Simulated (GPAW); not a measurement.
# Screening of a field by IrCl3 monolayer, part 2 of 2

Aim: the dipole that a field along the normal induces in IrCl3 monolayer.

GPAW 26.7.0; GPAW, PAW setups; layer in a repeated cell with vacuum, relaxation of atoms and in-plane cell (the session's first sound run).

So far. Step 8 (Field on): The dipole is now 0.0721 e Å, against 0.0013 in the run without a field.

### Step 9. Field on (continued)

Level of this step: GPAW, PAW setups; slab in vacuum (GPAW).

Table of electrostatic potential energy of an electron (without an applied field's), less the Fermi level, planar mean by z:

| z (Å) | electrostatic potential energy of an electron (without an applied field's), less the Fermi level, planar mean (eV) |
| --- | --- |
| 0 | 5.18 |
| 1 | 5.58 |
| 2 | 5.58 |
| 3 | 5.58 |
| 4 | 5.57 |
| 5 | 5.52 |
| 6 | 4.10 |
| 7 | -14.4 |
| 8 | -7.93 |
| 9 | -5.32 |
| 10 | -4.99 |
| 11 | 4.43 |
| 12 | 4.76 |
| 13 | 4.77 |
| 14 | 4.77 |
| 15 | 4.77 |
| 16 | 4.77 |

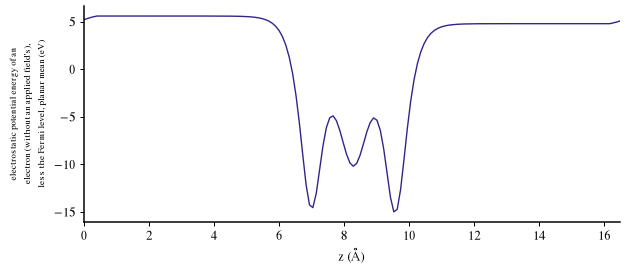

Electrostatic potential energy of an electron (without an applied field's), less the Fermi level, planar mean against z.

The dipole is now 0.144 e Å, against 0.0013 in the run without a field.

### Step 10. Field on

File run.py:

```python
import json
import numpy as np
from ase import Atoms
from gpaw import GPAW, PW
from gpaw.external import ConstantElectricField

slab = Atoms(
    ['Cl', 'Cl', 'Cl', 'Ir', 'Ir', 'Cl', 'Cl', 'Cl'],
    positions=[
        [3.95632, -0.00000, 7.00000],
        [-1.97816, 3.42628, 7.00000],
        [1.08452, 1.87845, 7.00000],
        [-0.00000, 3.53648, 8.29532],
        [3.06269, 1.76825, 8.29532],
        [2.16906, -0.00000, 9.59064],
        [-1.08452, 1.87845, 9.59064],
        [1.97816, 3.42628, 9.59064]],
    cell=[[6.12537, -0.0, 0.0], [-3.06268, 5.30473, 0.0], [0.0, 0.0, 16.5906]],
    pbc=[True, True, False])

slab.calc = GPAW(mode=PW(400), xc='PBE', kpts={'size': (6, 6, 1), 'gamma': True},
                 occupations={'name': 'fermi-dirac', 'width': 0.05}, nbands='160%',
                 convergence={'density': 1e-05}, maxiter=200,
                 poissonsolver={'dipolelayer': 'xy'},
                 external=ConstantElectricField(0.3, [0, 0, 1]),
                 symmetry={'tolerance': 1e-3}, txt='slab.txt')
result = {}
energy = slab.get_potential_energy()
fermi = slab.calc.get_fermi_level()
v = slab.calc.get_electrostatic_potential().mean((0, 1)) - fermi
n = slab.calc.get_pseudo_density().mean((0, 1))
L = slab.cell[2, 2]
z = np.arange(len(v)) * L / len(v)
low, high = slab.positions[:, 2].min(), slab.positions[:, 2].max()
below, above = np.interp([low - 4.8, high + 4.8], z, v)
slopes = [np.interp(x, z, np.gradient(v, z)) for x in (low - 4.8, high + 4.8)]
eps = np.array([[slab.calc.get_eigenvalues(k, s) for k in range(len(slab.calc.get_ibz_k_points()))]
                for s in range(slab.calc.get_number_of_spins())]) - fermi
top, bottom = eps[eps < 0].max(), eps[eps > 0].min()
dipole = slab.get_dipole_moment()[2]
print(f'energy {energy:.4f} eV, Fermi level {fermi:.4f} eV, dipole {dipole:.5f} e A')
print(f'potential 4.8 A off the faces, from the Fermi level: lower {below:.4f} eV, upper {above:.4f} eV')
print(f'slope of the potential there: lower {slopes[0]:.5f}, upper {slopes[1]:.5f} eV/A')
print(f'nearest levels on the mesh: {top:.4f} and {bottom:.4f} eV')
print('magnetic moment', round(slab.get_magnetic_moment(), 3))
result.update(energy=energy, fermi=fermi, dipole=dipole, below=below, above=above, slopes=slopes, edges=[top, bottom],
              z=z.tolist(), v=v.tolist(), n=n.tolist(), positions=slab.positions.tolist(),
              forces=slab.get_forces(apply_constraint=False).tolist(), moments=slab.get_magnetic_moments().tolist())
json.dump(result, open('result.json', 'w'))
```

Command:

```sh
OMP_NUM_THREADS=1 OPENBLAS_NUM_THREADS=1 python run.py
```

The program printed:

```text
energy -33.4262 eV, Fermi level -1.8796 eV, dipole 0.21636 e A
potential 4.8 A off the faces, from the Fermi level: lower 5.7803 eV, upper 4.5749 eV
slope of the potential there: lower 0.00005, upper 0.00019 eV/A
nearest levels on the mesh: -0.9796 and 1.0049 eV
magnetic moment 0.0
```

Elapsed: 3.7 min, on 1 thread of Intel Xeon at 2.60GHz (Ice Lake), shared host; peak memory 0.53 GiB.

Table of electrostatic potential energy of an electron (without an applied field's), less the Fermi level, planar mean by z:

| z (Å) | electrostatic potential energy of an electron (without an applied field's), less the Fermi level, planar mean (eV) |
| --- | --- |
| 0 | 5.18 |
| 1 | 5.78 |
| 2 | 5.78 |
| 3 | 5.78 |
| 4 | 5.78 |
| 5 | 5.72 |
| 6 | 4.28 |
| 7 | -14.3 |
| 8 | -7.90 |
| 9 | -5.39 |
| 10 | -5.14 |
| 11 | 4.24 |
| 12 | 4.56 |
| 13 | 4.57 |
| 14 | 4.57 |
| 15 | 4.58 |
| 16 | 4.58 |

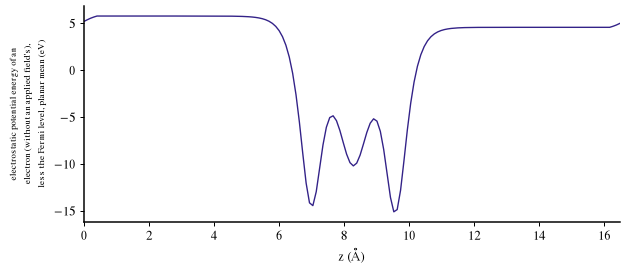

Electrostatic potential energy of an electron (without an applied field's), less the Fermi level, planar mean, plotted against z.

The dipole is now 0.216 e Å, against 0.0013 in the run without a field.

### Step 11. The series

The members are put on one axis.

This step: induced dipole against applied field (GPAW 26.7.0).

The dipole along the normal by field:

| field (V/Å) | dipole along the normal (e·Å) |
| --- | --- |
| -0.200 | -0.144 |
| -0.100 | -0.0721 |
| -0.050 | -0.0360 |
| 0.000 | 0.00127 |
| 0.050 | 0.0360 |
| 0.100 | 0.0721 |
| 0.200 | 0.144 |
| 0.300 | 0.216 |

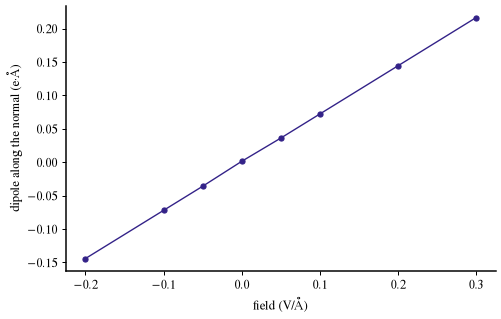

Dipole along the normal, plotted against field.

### Step 12. What came out

```yaml
work_function_upper_and_lower_face_fermi_level_placed_in_the_gap_by_the_smearing: 5.172 and 5.179 eV
ionisation_energy_from_the_upper_face_highest_filled_level_on_the_mesh: 6.15 eV
electron_affinity_from_the_upper_face_lowest_empty_kohn_sham_level_on_the_mesh: 4.16 eV
dipole_along_the_normal: 0.00127 e Å
induced_dipole_per_field: 0.721 e Å per V/Å
out_of_plane_polarisability_per_area_alpha_eps_0_a: 4.02 Å
```

The field induces 0.721 e Å per V/Å, a polarisable thickness α/(ε0 A) of 4.02 Å beside 2.59 Å between the outermost nuclei. A perfect conductor would give the distance between its two image planes; a dielectric of thickness t gives t(1 - 1/ε). The levels nearest the Fermi level on the mesh lie 1.99 eV apart, so the slab is gapped there: the smearing puts the Fermi level inside the gap, and from either face the ionisation energy is the work function plus 0.98 eV. Both are Kohn-Sham levels on the mesh, and semilocal gaps are too small, so the affinity tends to come out too large and the ionisation energy too small. The induced dipole is linear in the field over this range. With elements this heavy, spin-orbit coupling can move band edges by tenths of an eV. The small printed dipole stands for a step of -7.0 meV from the lower to the upper face, and the probes find -6.6 meV; values this small are near the numerical noise of both. The layer's cell and atoms come from the relaxation; spin-orbit coupling and temperature are left out.

[Logs are printed without paths, hosts, clocks, repeated set-up lines and the standing remarks that a program may print on its own settings, such as how far it seeks lower states.]

[Hosts, paths, dates, database ids (printed as entryN), source tags and the programs' standing remarks are cut or masked in the printed files.]
